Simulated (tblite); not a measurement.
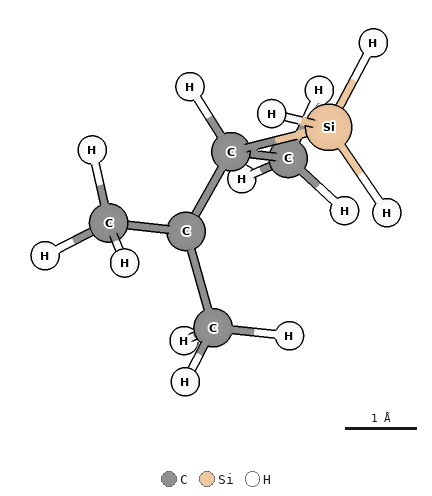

*The input geometry (ball-and-stick view, seen at an oblique angle).*

Bond lengths as drawn: C–C 1.39 to 1.51 Å, C–H 1.09 Å, C–Si 2.09 Å and H–Si 1.46 Å.

## C5H13Si (charge +1): relaxed scan

- system: C5H13Si, charge +1, SMILES C[C+](C)[C@H](C)[SiH3]
- method: GFN2-xTB relaxed scan under a harmonic restraint, gas phase (tblite 0.8.0)

Input:
```
{"job": {"xc": "GFN2-xTB", "basis": "xTB", "coordinate": [["d", [5, 3], 1], ["d", [5, 1], -1]], "kind": "drive"}, "charge": 1, "multiplicity": 1}
C     -1.210234    -0.780016     1.065836
C     -0.746834    -0.045418    -0.123982
C     -1.709600     0.859097    -0.775079
C      0.543568    -0.213098    -0.623270
C      1.371183    -1.410655    -0.224351
Si     1.459626     1.444899     0.263772
H     -0.447133    -0.833113     1.840384
H     -1.412084    -1.815556     0.776555
H     -2.124517    -0.361484     1.477280
H     -1.300643     1.360310    -1.648153
H     -2.088912     1.598249    -0.068043
H     -2.580287     0.276829    -1.085982
H      0.660986     0.063022    -1.669176
H      2.353806    -1.370434    -0.685064
H      1.500320    -1.493039     0.852162
H      0.882176    -2.322286    -0.567399
H      2.795149     1.267363    -0.289639
H      1.331669     1.184088     1.694017
H      0.711958     2.600492    -0.217332
```

The first line tells a small driver script what to run in tblite; the rest is the geometry in Å.

Hardware: 1 CPU thread, shared host.

Launched with:
```bash
OMP_NUM_THREADS=1 python <driver script> task.json out
```

Output:
```
point  coordinate     E/eV
  0     -0.461     -506.91746
  1     -0.318     -506.87513
  2     -0.170     -506.82418
  3     -0.021     -506.76364
```

Results in brief:

```csv
quantity,value
outcome,converged
wall time,0.95 s
peak memory,0.19 GiB
```

Hardware used: one thread of Intel Xeon Platinum 8375C. The machine was shared with other jobs.
